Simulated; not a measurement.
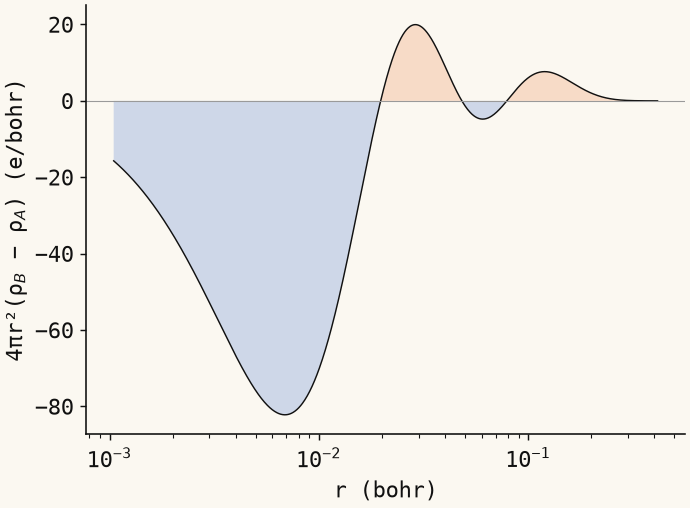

Two nuclei with the same 3 electrons, [He] 2s1, were computed: Cd⁴⁵⁺; Ra⁸⁵⁺. Computed with the in-house radial solver: Dirac Kohn-Sham, BLYP, spin-unpolarised, spherical densities, finite nucleus.

The plot shows the radial density of run B less that of run A; on the logarithmic r axis, areas aren't charges.

### Assign A and B and describe the change of the density.

A is Ra⁸⁵⁺; B is Cd⁴⁵⁺. B holds 1.0 electrons more than A where the difference is positive (most at r = 0.029 bohr) and 1.0 electrons fewer where it is negative (most at r = 0.0069 bohr), with no net change. The larger nuclear charge draws every shell in.

Cost: of two timed runs behind this, the shorter took 0.03 s of wall time and the longer 0.04 s, on one thread (processor not recorded).
